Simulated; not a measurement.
# Be2Rh3: a trial structure relaxed

Aim: relax a trial structure of Be2Rh3 and see where it ends.

Program: an electronic-structure code. Level of theory: DFT PBE, scalar-relativistic, plane waves, PAW. These are calculated values, not measurements.

**1. Starting point**

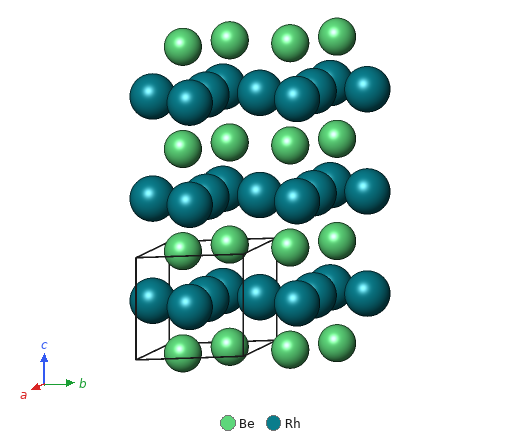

Start, viewed slightly off an axis; beryllium green, rhodium blue. 1×2×3 cells are drawn. Atoms on the faces are drawn again on the opposite ones.

Coordinates:

```xyz
5
Lattice="3.6782 0.0000 0.0000 -1.8391 3.1854 0.0000 0.0000 0.0000 3.4607" Properties=species:S:1:pos:R:3 pbc="T T T"
Be    0.0000    2.1236    0.0000
Be    1.8391    1.0618    0.0000
Rh    1.8391    0.0000    1.7303
Rh   -0.9195    1.5927    1.7303
Rh    0.9195    1.5927    1.7303
```

The cell is invented: random cell by space group and Wyckoff sites (P6/mmm, No. 191). Lengths come from tabulated atomic sizes and are only a guess.

**2. The guess as it stands, on a coarse mesh**

input.yaml

```yaml
crystal:
  lattice:
    - [3.67816687, 0.0, 0.0]
    - [-1.83908344, 3.18538595, 0.0]
    - [0.0, 0.0, 3.46067348]
  atoms:
    - { symbol: Be, position: [0.33333333, 0.66666667, 0.0] }
    - { symbol: Be, position: [0.66666667, 0.33333333, 0.0] }
    - { symbol: Rh, position: [0.5, 0.0, 0.5] }
    - { symbol: Rh, position: [0.0, 0.5, 0.5] }
    - { symbol: Rh, position: [0.5, 0.5, 0.5] }
basis:
  ecutwfc: 420
kpoints:
  mp_grid: { grid: [6, 6, 6] }
hamiltonian:
  xc: pbe
scf:
  occupations: { method: gaussian, width: 0.1 }
  lower_state_search: "off"
output:
  forces: true
  stress: true
  eigenvalues: true
```

Started as:

```console
> dft run input.yaml --threads 1 --pin off --max-ram 2560MiB --backend cpu --events-out ev --progress --plain --runs-dir out
```

Output, cut to the lines that bear on the results:

```text
Warning: RAYON_NUM_THREADS=1 ignored (pool sized by the plan → 1); use --threads N
[...]
Pseudopotentials: kind: paw
Pseudopotential: Be, paw, valence charge 2, recommended cutoff 420 eV (normal), Be.paw
Pseudopotential: Rh, paw, valence charge 17, recommended cutoff 420 eV (normal), Rh.paw
Functional definition: PBE
[...]
Crystal: 5 atoms, lattice volume = 40.547 Å³
Basis set: ecut = 420 eV, 791 PW (Γ), exchange–correlation on 50×50×48 points (8 copies of the dense FFT grid, shifted against one another)
Bands: 33, of which v1, the nominal top of the filled ones, is band 28 counted from 1 (27 counted from 0)
Symmetry: 24 space group operations
Space group: P6/mmm (ITA 191), of the structure as read, at distance tolerance 3.4e-5 Å
[...]
SCF converged after 8 iterations
Free energy (F): -19347.822634 eV
[...]
E sigma→0 (E₀):  -19347.818801 eV
Entropy (-TS):   -0.007665 eV (-1.533 meV/atom)
Fermi energy:    28.508925 eV
[...]
--- Forces (eV/Å), atoms counted from 1 ---
  atom   1  Be     0.00000000     0.00000000     0.00000000
  atom   2  Be    -0.00000000    -0.00000000     0.00000000
  atom   3  Rh     0.00000000     0.00000000     0.00000000
  atom   4  Rh     0.00000000     0.00000000     0.00000000
  atom   5  Rh     0.00000000     0.00000000     0.00000000
[...]
--- Stress (GPa, compression-positive) ---
      706.180125      -0.000000       0.000000
       -0.000000     706.180125       0.000000
        0.000000       0.000000     217.766411
  P = ⅓ Tr σ = 543.3756 GPa (5433.756 kbar)
--- Band table (eV; the first three rows and the last of 28) ---
[...]
```

It took 2 s on 1 thread of Intel Xeon Platinum 8375C at 2.90GHz (Ice Lake), shared host; peak memory 0.34 GiB.

Read-out: pressure 543.4 GPa, largest force 0.00 eV/Å, gap on this mesh none (metal). A guess like this is first relaxed loosely on the coarse mesh.

(Continued in part 2 of 4.)
